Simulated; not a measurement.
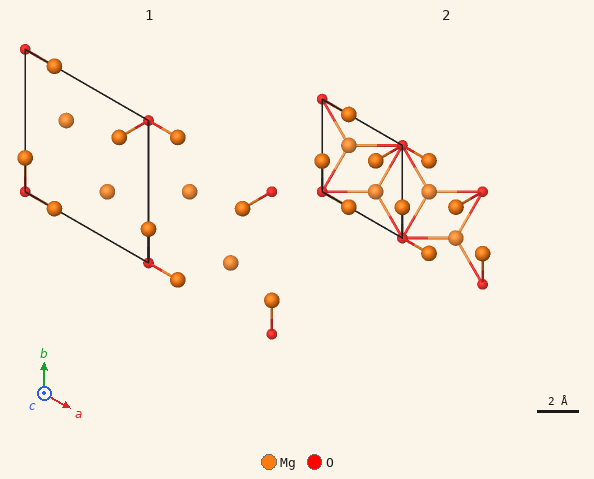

Two geometries of crystalline Mg₅O (a generated structure, set up in P-62m) (coarse preliminary run), drawn at one scale. One is the start of a relaxation, the other its converged end. A ball-and-stick model of the cell of the calculation, repeated 2 × 1 × 1 with one cell outlined, seen along the c axis.

Theory: DFT PBE, scalar-relativistic, plane waves, PAW. Settings: plane-wave cutoff 420 eV; k-point mesh 6 × 6 × 4; occupations gaussian; smearing width 0.1 eV; no spin polarisation; cell and atoms relaxed; force threshold 0.04 eV/Å; at most 70 steps.

Which geometry has the lower energy?

Structure 1 is the relaxed one. Over 23 accepted moves (28 points after the start) the energy falls by 824 meV per atom. Largest force component: 0.47 eV/Å at the start, 0.019 eV/Å at the end. Pressure: 21.45 GPa at the start and −0.05 GPa at the end. The line search rejected the trial steps at points 13, 15 of the run, counted from 0. The SCF was repeated 3 times at an unchanged geometry on a basis and grid sized afresh for the cell, which shifted the energy by 215 meV per atom at most. The largest moves relative to the cell, 0.66 Å, are those of Mg atoms. O stays in place. The volume changes by +42.5 %, with a = b 4.573 → 7.031 Å (+53.8 %), c 4.909 → 2.958 Å (−39.7 %). Near-neighbour distances that change, for instance: Mg–Mg 2.646 → 4.752 Å, Mg–Mg 2.640 → 4.059 Å, Mg–O 2.640 → 4.059 Å, Mg–O 2.885 → 2.230 Å. The space group stays P-62m (No. 189). The run took 3.4 min on 1 thread of Intel(R) Xeon(R) Platinum 8259CL CPU @ 2.50GHz (Skylake/Cascade Lake), on a shared host, peak memory 0.44 GiB.
